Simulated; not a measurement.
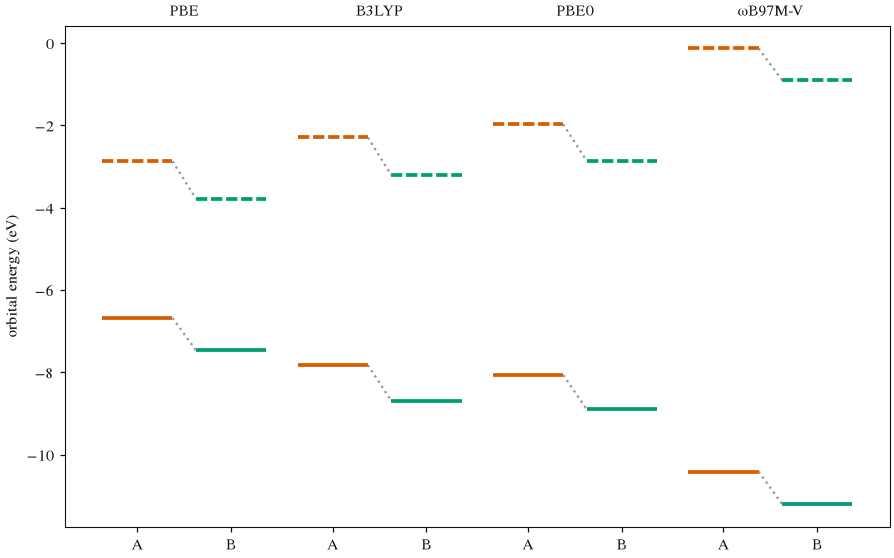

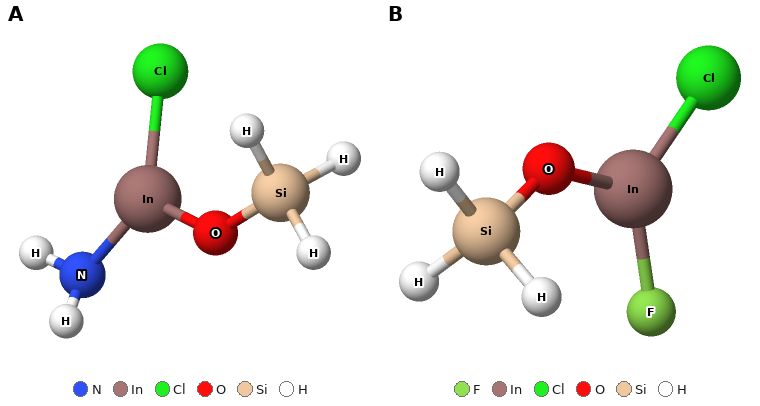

One change: A, InSiNH₅OCl (SMILES [NH2][In]([Cl])[O][SiH3]), becomes B, InSiH₃OClF (SMILES [F][In]([Cl])[O][SiH3]). NH₂ on In is replaced by F. HOMO (solid) and LUMO (dashed) computed in def2-TZVPP at PBE0-D4/def2-TZVP geometries, both minima by their frequencies, gas phase.

Question: What does the change do to HOMO and LUMO?

Answer: PBE: the HOMO falls by 0.79 eV, the LUMO falls by 0.91 eV, and the separation goes from 3.81 to 3.68 eV. B3LYP: the HOMO falls by 0.87 eV, the LUMO falls by 0.91 eV, and the separation goes from 5.53 to 5.49 eV. PBE0: the HOMO falls by 0.83 eV, the LUMO falls by 0.89 eV, and the separation goes from 6.09 to 6.03 eV. ωB97M-V: the HOMO falls by 0.78 eV, the LUMO falls by 0.77 eV, and the separation goes from 10.28 to 10.30 eV.

Question: Do the functionals agree on the effect?

Answer: They agree on the direction for both levels; the HOMO shift lies between −0.87 and −0.78 eV and the LUMO shift between −0.91 and −0.77 eV, while the separations themselves differ by up to 6.6 eV between functionals.

Known limits of this run: core potentials past krypton; spin-orbit coupling is left out, and with In it can shift these values; one conformer of each flexible molecule.
